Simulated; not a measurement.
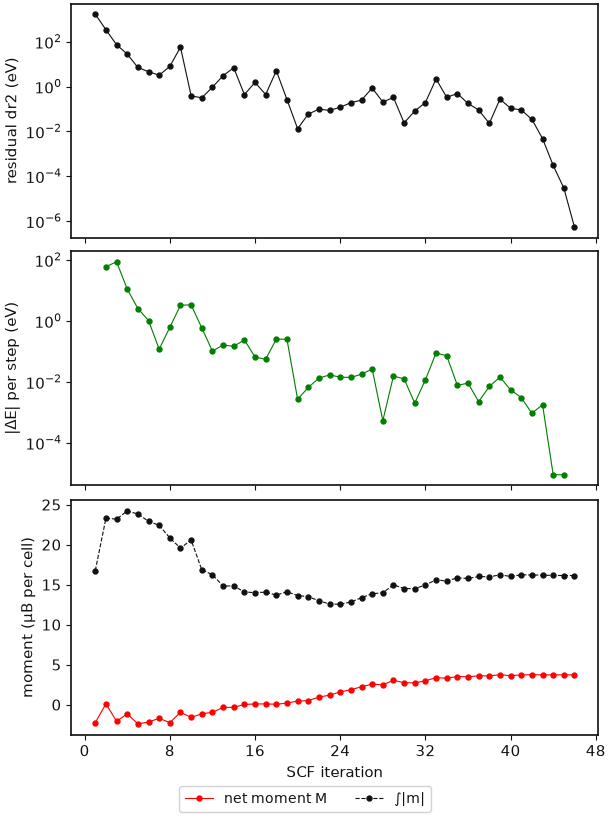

The plot shows the SCF iterations of a calculation: density residual dr2, step-to-step change of the Harris–Foulkes energy, magnetic moments. Energy differences below 3 × 10⁻⁶ eV aren't drawn. dr2 is the charge part; the magnetisation has a residual of its own.

Program: an electronic-structure code.

```
crystal:
  lattice:
    - [-4.217855, 4.532538, -1.508075]
    - [-4.253912, -1.535206, 4.559316]
    - [1.453671, 4.603635, 4.594355]
  atoms:
    - { symbol: Al, position: [0.3079148423, 0.8114273227, 0.2938581472] }
    - { symbol: Al, position: [0.5838385055, 0.6138470144, 0.5551232157] }
    - { symbol: Al, position: [0.6935393569, 0.2215358916, 0.7268072535] }
    - { symbol: Al, position: [0.1992604134, 0.6859944783, 0.769136226] }
    - { symbol: Ti, position: [0.0128903511, 0.9962650002, 0.0103790099] }
    - { symbol: Ti, position: [0.0124573096, 0.5146778501, 0.501009938] }
    - { symbol: Ti, position: [0.0986400521, 0.078941428, 0.5635071258] }
    - { symbol: Ti, position: [0.7720409993, 0.7995709423, 0.8049954518] }
    - { symbol: Mn, position: [0.2023413227, 0.2174975933, 0.1933574506], spin: -4.0 }
    - { symbol: Mn, position: [0.8115125853, 0.297601642, 0.3145450841], spin: -4.0 }
    - { symbol: Mn, position: [0.4062052696, 0.3934037308, 0.3603779126], spin: -4.0 }
    - { symbol: Mn, position: [0.4087538924, 0.9153496756, 0.9137118179], spin: -4.0 }
    - { symbol: Fe, position: [0.5985592016, 0.0902116055, 0.1209908076], spin: 4.0 }
    - { symbol: Fe, position: [0.0959828371, 0.5918319607, 0.1407336269], spin: 4.0 }
    - { symbol: Fe, position: [0.7055408736, 0.6877631253, 0.1789267491], spin: 4.0 }
    - { symbol: Fe, position: [0.88914697, 0.8916715319, 0.3821626207], spin: 4.0 }
    - { symbol: Cu, position: [0.4982469874, 0.49444732, 0.9724191635] }
    - { symbol: Cu, position: [0.5181108725, 0.0155466116, 0.5163588871] }
    - { symbol: Cu, position: [0.2949211692, 0.2971814661, 0.7710141965] }
    - { symbol: Cu, position: [0.9120892588, 0.4033602019, 0.9246719175] }
basis:
  ecutwfc: 420
kpoints:
  mp_grid: { grid: [3, 3, 3] }
hamiltonian:
  xc: pbe
scf:
  occupations: { method: gaussian, width: 0.1 }
  lower_state_search: "off"
  n_extra_bands: 26
output:
  forces: true
  stress: true
  eigenvalues: true
  populations: true
  dos:
    method: { smearing: { sigma: 0.1, scheme: gaussian } }
    projected: true
    de: 0.02
magnetization:
  spin_polarized: true
```

Run as:
```bash
dft run input.yaml --threads 4 --pin off --max-ram 9216MiB --backend cpu --events-out ev --progress --plain --runs-dir out
```

### Was self-consistency reached?

It was still iterating, at step 46, when the time limit ended it. The residual is still falling at the last step (down to 5 × 10⁻⁷). After iteration 41 the program gave up density mixing and went on by direct minimisation of the free energy. The program keeps the magnetisation out of the quasi-Newton mixer until iteration 6 and then restarts the mixer with it.

### Read the residual at the first and at the last step drawn.

It starts near 2 × 10³ and ends near 5 × 10⁻⁷ eV.

### How do the moments develop?

The net moment goes from −2.2 to 3.7 μB per cell, though in an unconverged run this needn't be final.

Run time: the PBE single point behind this (20 atoms in its input) was stopped at its time limit after 8.2 min of wall time on 4 threads of Arm Neoverse V2, with a peak memory of 3.6 GiB. The host was shared with other jobs. The program was a development build.
